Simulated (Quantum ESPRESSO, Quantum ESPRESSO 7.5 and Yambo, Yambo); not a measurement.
# Excitons of BP (honeycomb monolayer) on ever denser meshes

How far does the k mesh set the exciton binding of BP (honeycomb monolayer)?

Program: Quantum ESPRESSO 7.5 and Yambo 5.3.0. Level of theory: PBE and many-body steps on it, plane waves. Results are calculated unless marked as measured.

## Step 1: Set-up

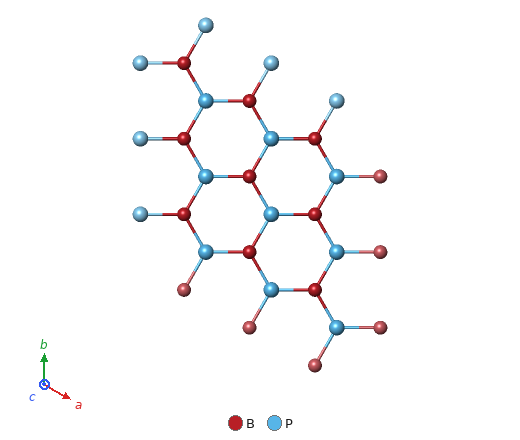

The cell as given, from above (boron red, phosphorus blue). 3×3×1 cells are drawn. Some periodic images of atoms are drawn too.

The cell holds 2 atoms: 1 B and 1 P. Its edges and angles: a = 3.213 Å, b = 3.213 Å, c = 14.000 Å, α = 90.0°, β = 90.0°, γ = 120.0°. Vacuum lies along c.

As a file:

```cif
data_structure
_symmetry_space_group_name_H-M 'P 1'
_symmetry_Int_Tables_number 1
_cell_length_a 3.2130
_cell_length_b 3.2130
_cell_length_c 14.0000
_cell_angle_alpha 90.000
_cell_angle_beta 90.000
_cell_angle_gamma 120.000
_cell_volume 125.16
loop_
_atom_site_label
_atom_site_type_symbol
_atom_site_fract_x
_atom_site_fract_y
_atom_site_fract_z
_atom_site_occupancy
B1 B 0.33333 0.66667 0.50000 1
P2 P 0.66667 0.33333 0.50000 1
```

The structure was relaxed with PBE. The runs that relaxed it are not among those shown.

## Step 2: Empty states on the mesh, 9×9×1 mesh, 119 bands

This step: Quantum ESPRESSO 7.5; DFT, PBE, plane waves, norm-conserving pseudopotentials.

The sums over transitions need many empty states on a uniform mesh; this step solves for them.

pw.in

```
&control
  calculation = 'nscf'
  prefix = 'x'
  outdir = 'o'
  pseudo_dir = 'pseudo'
/
&system
  ibrav = 0
  nat = 2
  ntyp = 2
  ecutwfc = 68.0
  nbnd = 119
  force_symmorphic = .true.
/
&electrons
  conv_thr = 1e-9
  electron_maxstep = 80
  diago_full_acc = .true.
  diago_thr_init = 5e-6
/
ATOMIC_SPECIES
  B 10.81 B.upf
  P 30.974 P.upf
CELL_PARAMETERS angstrom
  3.2130031113 0.0000000002 0.0000000000
  -1.6065015558 2.7825423167 0.0000000000
  0.0000000000 0.0000000000 14.0000000000
ATOMIC_POSITIONS crystal
  B 0.3333333333 0.6666666667 0.5000000000
  P 0.6666666667 0.3333333333 0.5000000000
K_POINTS automatic
  9 9 1 0 0 0
```

Command:

```sh
$ OMP_NUM_THREADS=1 mpirun -n 4 pw.x -nk 4 -in pw.in > pw.out
```

Log:

```text
Program PWSCF v.7.5 starts

     This program is part of the open-source Quantum ESPRESSO suite
     for quantum simulation of materials; please cite
         "P. Giannozzi et al., J. Phys.:Condens. Matter 21 395502 (2009);
         "P. Giannozzi et al., J. Phys.:Condens. Matter 29 465901 (2017);
         "P. Giannozzi et al., J. Chem. Phys. 152 154105 (2020);
     in publications or presentations arising from this work. More details at

     Atomic positions and unit cell read from directory:
     o/x.save/

     Message from routine setup:
[...]
35.4593  36.0208  36.1008  36.1875  36.9991  37.3555  37.8999  38.4326
     [... 3 further rows ...]
    49.3647  49.3805  49.7458  50.0504  50.3888  51.1778  51.2360  51.3789
    51.5221  51.7992  52.3048  52.3546  52.5098  53.0634  53.2523

          k =-0.0000 0.3849 0.0000 (  7982 PWs)   bands (ev):

     [... further k-points ...]

     highest occupied, lowest unoccupied level (ev):    -2.4907   -1.5921

     XML data file, pseudopotentials, collected wavefunctions

=------------------------------------------------------------------------------=
   JOB DONE.
=------------------------------------------------------------------------------=
```

Elapsed: 23 s, on 4 MPI ranks of Arm Neoverse V1, shared host; peak memory 0.6 GiB; 90 s of CPU time.

Numbers from this step:

```yaml
gap: 0.8986 eV
k_of_the_valence_top: 0.3333, 0.3333, 0
k_of_the_conduction_bottom: 0.3333, 0.3333, 0
least_direct_gap: 0.8986 eV
k_points_computed: 12
lowest_point_of_the_top_converged_band_above_the_valence_top: 53.8426 eV
```

On this mesh the gap is 0.899 eV.

The density comes from a self-consistent run that is not shown.

## Step 3: Conversion and set-up

This step: Yambo 5.3.0; conversion and set-up on PBE, plane waves, norm-conserving pseudopotentials.

The states are converted to the many-body program's format and the q mesh is built.

Command:

```sh
$ (cd o/x.save; p2y > p2y.log; mv SAVE ../..); yambo > setup.log
```

Log:

```text
 Yambo, version 5.3.0

 [02] CORE Variables Setup
 =========================

  [02.01] Unit cells
  ==================

  Cell kind             :  HCP
  Atoms in the cell     :  B  P
  number of B  atoms    :  1
  number of P  atoms    :  1

  List of atomic masses
  Mass of B     :  10.81000
  Mass of P     :  30.97400

  List of atomic coordinates    : [cc]
  B1       : -0.49256E-09   3.5055       13.228      order 1
  P1       :   3.03585   1.75275  13.22808  order 2

  Alat factors          :   6.07170   5.25824  26.45617 [a.u.]
  Direct lattice volume :  844.6515 [a.u.]
[...]
K/Q-points units:
 rlu = crystal or reduced units; cc = cartesian coordinates; iku = interal k-units

 Q [ 1]         [rlu]:  0.000000  0.000000  0.000000
 Q [ 2]         [rlu]:  0.21098E-17  0.11111       0.0000
 Q [ 3]         [rlu]:  0.42196E-17  0.22222       0.0000
[...]
Q [ 8]         [rlu]:  0.111111  0.333333  0.000000
 Q [ 9]         [rlu]:  0.111111  0.444444  0.000000
 Q [10]         [rlu]:  0.222222  0.222222  0.000000
 Q [11]         [rlu]:  0.222222  0.333333  0.000000
 Q [12]         [rlu]:  0.333333  0.333333  0.000000

  [03.01] X indexes
  =================

   [03.01.01] Sigma indexes
   ========================

 [06] Game Over & Game summary
```

## Step 4: Screening and self-energy, 9×9×1 mesh, 119 bands, screening to 176.9 eV

G0W0 replaces the xc potential by the self-energy, built once from these orbitals. Only a window of levels is corrected, while the sums run over the empty bands that the input names.

This step: G0W0 on PBE, plane waves, norm-conserving pseudopotentials.

gw1.in

```
HF_and_locXC
gw0
dyson
ppa
em1d
rim_cut
rim_w
RandQpts= 3000000
RandGvec= 100 RL
CUTGeo= "slab z"
RandGvecW= 9 RL
EXXRLvcs= 68 Ry
VXCRLvcs= 272 Ry
Chimod= "HARTREE"
% BndsRnXp
 1 | 119 |
%
NGsBlkXp= 13 Ry
% LongDrXp
 1 | 1 | 0 |
%
% GbndRnge
 1 | 119 |
%
DysSolver= "n"
ExtendOut
PPAPntXp= 27.21138 eV
% QPkrange
 1 | 12 | 3 | 7 |
%
```

Command:

```sh
$ OMP_NUM_THREADS=1 mpirun -n 4 yambo -F gw1.in -J gw1 -C gw1 > gw1.log
```

Log:

```text
 Yambo, version 5.3.0

 [02] CORE Variables Setup
 =========================

  [... cell, symmetries and grids as in the set-up ...]

  [02.05] Energies & Occupations
  ==============================

  [X] === General ===
  [X] Electronic Temperature                        :  0.000000  0.000000 [eV K]
  [X] Bosonic    Temperature                        :  0.000000  0.000000 [eV K]
  [X] Finite Temperature mode                       : no
  [X] El. density                                   :  0.63916E+23 [cm-3]
[...]
Sc bands terminator                              : no
  Sx RL components                                 :   7923

  QP @ state[ 1 ] K range                          :   1  12
  QP @ state[ 1 ] b range                          :   3   7
  GF energies kind                                 : Perdew, Burke & Ernzerhof(X)+Perdew, Burke & Ernzerhof(C)
  GF WF`s kind                                     : Perdew, Burke & Ernzerhof(X)+Perdew, Burke & Ernzerhof(C)
  Xs energies kind                                 : Perdew, Burke & Ernzerhof(X)+Perdew, Burke & Ernzerhof(C)
  Xs WF`s kind                                     : Perdew, Burke & Ernzerhof(X)+Perdew, Burke & Ernzerhof(C)

 [14] Game Over & Game summary
```

Numbers from this step:

| Item | Value |
| --- | --- |
| G0W0 gap on the mesh | 1.922 eV |
| starting gap on the mesh | 0.8986 eV |
| k of the valence top | 0.3333, 0.3333, 0 |
| k of the conduction bottom | 0.3333, 0.3333, 0 |
| least direct G0W0 gap on the computed points | 1.922 eV |

The gap on the mesh goes from 0.90 eV to 1.92 eV, a correction of +1.02 eV.

The gap opens by 1.024 eV; the next steps shift the empty bands rigidly by 1.024 eV.

## Step 5: Excitons

Light makes an electron and a hole together. The Bethe-Salpeter equation adds their screened attraction and their exchange, in a window of bands around the gap.

This step: Bethe-Salpeter equation on PBE with a scissors shift, plane waves, norm-conserving pseudopotentials.

bse2.in

```
optics
bss
bse
em1s
dipoles
rim_cut
rim_w
RandQpts= 3000000
RandGvec= 100 RL
CUTGeo= "slab z"
RandGvecW= 9 RL
Chimod= "HARTREE"
BSKmod= "SEX"
BSEmod= "resonant"
BSSmod= "d"
BSENGexx= 30 Ry
BSENGBlk= 6 Ry
% BSEQptR
 1 | 1 |
%
% BSEBands
 2 | 7 |
%
% BEnRange
 0 | 7 | eV
%
% BDmRange
 0.1 | 0.1 | eV
%
BEnSteps= 141
% BLongDir
 1 | 0 | 0 |
%
% BndsRnXs
 1 | 57 |
%
NGsBlkXs= 6 Ry
% LongDrXs
 1 | 1 | 0 |
%
% KfnQP_E
 1.024 | 1.0 | 1.0 |
%
WRbsWF
```

Command:

```sh
$ OMP_NUM_THREADS=1 mpirun -n 4 yambo -F bse2.in -J bse2 -C bse2 > bse2.log
```

Log:

```text
 Yambo, version 5.3.0

 [02] CORE Variables Setup
 =========================

  [... cell, symmetries and grids as in the set-up ...]

  [02.05] Energies & Occupations
  ==============================

  [X] === General ===
  [X] Electronic Temperature                        :  0.000000  0.000000 [eV K]
  [X] Bosonic    Temperature                        :  0.000000  0.000000 [eV K]
  [X] Finite Temperature mode                       : no
  [X] El. density                                   :  0.63916E+23 [cm-3]
  [X] Fermi Level                                   : -2.490705 [eV]

  [X] === Gaps and Widths ===
  [X] Conduction Band Min                           :  0.898596 [eV]
  [X] Valence Band Max                              :  0.000000 [eV]
  [X] Filled Bands                                  :   4
  [X] Empty Bands                                   :    5  119
  [X] Direct Gap                                    :  0.898596 [eV]
  [X] Direct Gap localized at k                     :  12
  [X] Indirect Gap                                  :  0.898596 [eV]
  [X] Indirect Gap between kpts                     :  12  12
  [X] Last valence band width                       :  2.750236 [eV]
  [X] 1st conduction band width                     :  3.404645 [eV]

 [03] Transferred momenta grid and indexing
 ==========================================

 [BZ sampling] Q-grid is User defined and/or read from the database

 IBZ Q-points                                      :  12
 BZ  Q-points                                      :   81

 K/Q-points units:
 rlu = crystal or reduced units; cc = cartesian coordinates; iku = interal k-units

 Q [ 1]         [rlu]:  0.000000  0.000000  0.000000
 Q [ 2]         [rlu]:  0.21098E-17  0.11111       0.0000
 Q [ 3]         [rlu]:  0.42196E-17  0.22222       0.0000
 Q [ 4]         [rlu]:  0.63294E-17  0.33333       0.0000
 Q [ 5]         [rlu]:  0.84392E-17  0.44444       0.0000
 Q [ 6]         [rlu]:  0.111111  0.111111  0.000000
 Q [ 7]         [rlu]:  0.111111  0.222222  0.000000
 Q [ 8]         [rlu]:  0.111111  0.333333  0.000000
 Q [ 9]         [rlu]:  0.111111  0.444444  0.000000
 Q [10]         [rlu]:  0.222222  0.222222  0.000000
 Q [11]         [rlu]:  0.222222  0.333333  0.000000
 Q [12]         [rlu]:  0.333333  0.333333  0.000000

  [03.01] X + BSE indexes
  =======================

   [03.01.01] Sigma indexes
   ========================

 [04] Coloumb potential Random Integration (RIM)
 ===============================================

 Performing RIM of v_slab

  [04.01] RIM initialization
  ==========================

  * Diagonal components only detected *

  8 x (sBL volume)        :  0.029005 [a.u.]
  sBZ random points       :  3000000
  Points outside the sBZ  :  24001124
  RL volume               :  0.293672 [a.u.]
  Integrated volume       :  0.293658 [a.u.]

  [04.02] RIM integrals
  =====================

  Gamma point sphere radius             :  0.031175 [a.u.]
  Points outside the sphere             :  2398760
  [Int_sBZ(q=0) 1/q^2]*(Vol_sBZ)^(-1/3) =:  7.241914
                                 should be <:  7.795600

  Summary of Coulomb integrals for non-metallic bands |Q|[au] RIM/Bare

  Q [1] 0.100000E-4 0.928975 * Q [2] 0.132769 0.899213
  Q [6] 0.229963 0.987876 * Q [3] 0.265538 0.999048
  Q [7] 0.351274 1.008890 * Q [4] 0.398307 1.009723
  Q [10] 0.459925 1.009142 * Q [8] 0.478705 1.008838
  Q [5] 0.531076 1.007832 * Q [11] 0.578727 1.006894
  Q [9] 0.608424 1.006371 * Q [12] 0.689888 1.005094
  Non-periodic chartesian directions : none
  Optical renormalization            :  26.45617 [au]
  Polarizability dimension           : length

 [05] Coloumb potential CutOffslab
 =================================

 Cut directionsZ
 Slab Cutoff:Z
 Symmetry test passed : yes

 [06] External/Internal QP corrections
 =====================================

 [QP_apply] Action to be applied: USER defined scissor

  [06.01]  QP corrections report
  ==============================

  [K+QP] === General ===
[...]
[WR./bse2//ndb.em1s]------------------------------------------------------------
  Brillouin Zone Q/K grids (IBZ/BZ)                :   12   81   12   81
  RL vectors                                       :  10053 [WF]
  Coulomb cutoff potential                         : slab z
  Electronic Temperature                           :  0.000000 [K]
  Bosonic    Temperature                           :  0.000000 [K]
  Static diel. fun.  energies                      : Perdew, Burke & Ernzerhof(X)+Perdew, Burke & Ernzerhof(C)
  wavefunctions                                    : Perdew, Burke & Ernzerhof(X)+Perdew, Burke & Ernzerhof(C)
  Global Gauge                                     : length
  X matrix size                                    :  243
  X band range                                     :    1   57
  X e/h energy range                               : -1.000000 -1.000000 [eV]
  X Time ordering                                  : T
  X Hxc Kernel                                     : HARTREE
  X Drude frequency                                :  0.000000  0.000000
  X poles                                          :  100.0000 [o/o]
  RL vectors in the sum                            :  10053
  [r,Vnl] included                                 : yes
  Field direction                                  :  0.707107E-5  0.707107E-5   0.00000
  BZ energy Double Grid                            : no
  BZ energy DbGd points                            : 0
  BZ Q point size factor                           : -1.000000
  X Optical Averaged directions                    : none

 [09] Bethe Salpeter Equation driver
 ===================================

 [WARNING] Coulomb cutoff at q=0. Default/Suggested Lkind= bar

  [09.01] Bethe Salpeter Equation @q1
  ===================================

   [09.01.01] Transition pre-analysis @q1
   ======================================

   [09.01.02] Transition Groups build-up @q1
   =========================================

   [BSK] Transition groups (total):  24
   [BSK] Size (resonant):   729
   [BSK]         (total):   729
   [BSK] N. of matrices :  1

   [09.01.03] Loading Dipoles @q1
   ==============================

   [09.01.04] Independent Particles properties @q1
   ===============================================

   Optical renormalization       :  26.45617 [a.u.]
   Polarizability dimension      : length

   ==========================================================

   [BSE] Exchange components :  2363
   [BSE] Correlation components :   243   715

    [09.01.05.01] RIM-W interpolation
    =================================

    [WARNING] RIM-W works only for 2D semiconductors with slab cutoff
    Found compatible q grid: 2D
    q_min[ 1 ]:  0.11111      0.63699E-12   0.0000     [rlu]
     0.111111  0.055556  0.000000 [iku]
    q_min[ 2 ]:  0.21098E-17  0.11111       0.0000     [rlu]
    -0.79863E-11  0.11111       0.0000     [iku]
    G-vectors :   9
    G-vectors loaded:   61
    Number of interpolated frequencies:  1

    Evaluating coefficients q = 0

    [09.01.05.02] RIM-W integrals
    =============================

    8 x (sBL volume)        :  0.029005 [a.u.]
    sBZ random points       :  3000000
    Points outside the sBZ  :  24001124
    RL volume               :  0.293672 [a.u.]
    Integrated volume       :  0.293658 [a.u.]

    [09.01.05.03] RIM integrals
    ===========================

    Comparison between head Wc = W - v averages: < Wc > [au] RIM-W/RIM

     < -Wc [Q = 1] > 0.282730E-1 0.454553E-4 * < -Wc [Q = 2] > 0.004783 0.004662
     < -Wc [Q = 3] > 0.946768E-3 0.928226E-3 * < -Wc [Q = 4] > 0.323560E-3 0.319825E-3
     < -Wc [Q = 5] > 0.145487E-3 0.144391E-3 * < -Wc [Q = 6] > 0.001358 0.001325
     < -Wc [Q = 7] > 0.452483E-3 0.446034E-3 * < -Wc [Q = 8] > 0.194471E-3 0.192810E-3
     < -Wc [Q = 9] > 0.989491E-4 0.983941E-4 * < -Wc [Q = 10] > 0.216533E-3 0.214483E-3
     < -Wc [Q = 11] > 0.114196E-3 0.113527E-3 * < -Wc [Q = 12] > 0.691900E-4 0.689105E-4

    Comparison between head Wc = W - v averages: < Wc > [au] RIM-W/RIM

     < -Wc [G = 1,G`=0] > 0.282730E-1 0.454553E-4 * < -Wc [G = 2,G`=0] >-0.001299 0.000000
     < -Wc [G = 3,G`=0] >-0.001299      NaN * < -Wc [G = 4,G`=0] > 0.732095E-4  0.00000
     < -Wc [G = 5,G`=0] > 0.732095E-4  0.00000 * < -Wc [G = 6,G`=0] >-0.281026E-4  0.00000
     < -Wc [G = 7,G`=0] >-0.281026E-4  0.00000 * < -Wc [G = 8,G`=0] >-0.355423E-5  0.00000
     < -Wc [G = 9,G`=0] >-0.355423E-5  0.00000

    [09.01.05.04] Screened interaction header I/O
    =============================================

    [09.01.05.05] Main kernel loop
    ==============================

    [09.01.05.06] Wave-Function Phases
    ==================================

    [BSE] WF phases found       :  85.18519 [o/o]

   [09.01.06] BSE solver(s) @q1
   ============================

   [09.01.07] Diago Solver @q1
   ===========================

 [12] Game Over & Game summary
```

Numbers from this step:

```yaml
transitions_in_the_window: 729
direct_gap_of_the_transition_levels: 1.923 eV
lowest_state: 1.112 eV
first_strong_exciton_over_a_fiftieth_of_the_strongest_listed: 1.112 eV
binding_of_the_lowest_state_below_the_direct_gap: 0.8107 eV
```

The lowest state lies at 1.112 eV, 0.811 eV under the direct gap.

Lines within 3 meV are set at the lowest of them, and the highest group, which the list may cut short, is left out; lines within 3 meV are set at the lowest of them, and the highest group, which the list may cut short, is left out. Lines of the exciton spectrum (strongest = 100):

| position (eV) | lines merged | strength, relative |
| --- | --- | --- |
| 1.112 | 2 | 100 |
| 2.377 | 2 | 78 |
| 2.421 | 1 | 0.0 |
| 2.496 | 2 | 12 |
| 2.536 | 2 | 0.1 |
| 2.591 | 3 | 1.5 |
| 2.604 | 2 | 0.0 |
| 2.627 | 2 | 0.9 |
| 2.635 | 1 | 0.0 |
| 2.642 | 2 | 0.0 |
| 2.656 | 1 | 0.0 |
| 3.295 | 2 | 9.3 |

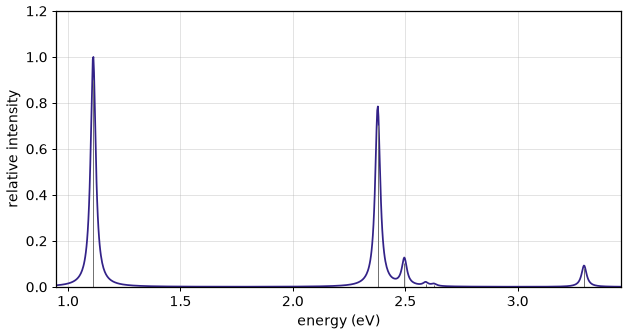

The exciton spectrum, broadened with Lorentzians of width 0.027 eV; bars mark the lines.

The Im polarisability of the sheet has structure finer than the step of the table below, so its rows give means over 0.25 eV, whole bins alone (the curve runs from 0 to 7 eV). Peaks (eV: height): BSE 1.100: 40.2, 2.400: 33.0, 6.350: 32.6; no electron-hole interaction 1.900: 33.7, 3.350: 35.2, 4.150: 8.01.

Sheet polarisability (bohr); field along x; broadening 0.1 eV; transition window only. Limits: finite bands, cutoff and mesh; exciton not shown settled in the k mesh. Table of Im polarisability of the sheet by photon energy; means over each step:

| photon energy (eV) | BSE | no electron-hole interaction |
| --- | --- | --- |
| 0.25 | 0.651 | 0.180 |
| 0.50 | 1.23 | 0.237 |
| 0.75 | 3.43 | 0.330 |
| 1.00 | 21.0 | 0.504 |
| 1.25 | 17.9 | 0.898 |
| 1.50 | 3.33 | 2.19 |
| 1.75 | 1.98 | 11.8 |
| 2.00 | 3.14 | 21.6 |
| 2.25 | 16.1 | 3.85 |
| 2.50 | 19.4 | 1.64 |
| 2.75 | 3.93 | 1.60 |
| 3.00 | 1.72 | 3.43 |
| 3.25 | 3.19 | 19.4 |
| 3.50 | 1.41 | 15.7 |
| 3.75 | 0.562 | 3.21 |
| 4.00 | 0.461 | 4.54 |
| 4.25 | 0.913 | 4.32 |
| 4.50 | 1.14 | 1.04 |
| 4.75 | 0.451 | 0.651 |
| 5.00 | 0.474 | 1.07 |
| 5.25 | 0.514 | 2.58 |
| 5.50 | 0.780 | 0.778 |
| 5.75 | 1.54 | 0.706 |
| 6.00 | 5.30 | 0.472 |
| 6.25 | 22.3 | 0.417 |
| 6.50 | 14.3 | 0.560 |
| 6.75 | 3.35 | 1.07 |

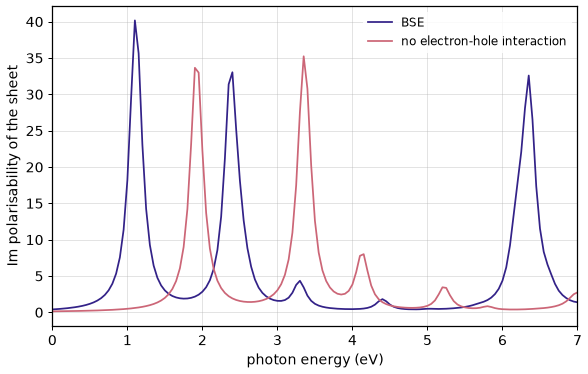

Im polarisability of the sheet, plotted against photon energy.

(Continued in part 2 of 4.)

[Paths, hosts, dates, memory and timing lines, banners, echoed tables and standing remarks are left out of the program output.]

[Logs are printed without paths, hosts, clocks, repeated set-up lines and the standing remarks that a program may print on its own settings, such as how far it seeks lower states.]

[Runs of the session that timed out or met a known fault of the program may be left out.]

[Hosts, paths, dates, database ids (printed as entryN), source tags and the programs' standing remarks are cut or masked in the printed files.]
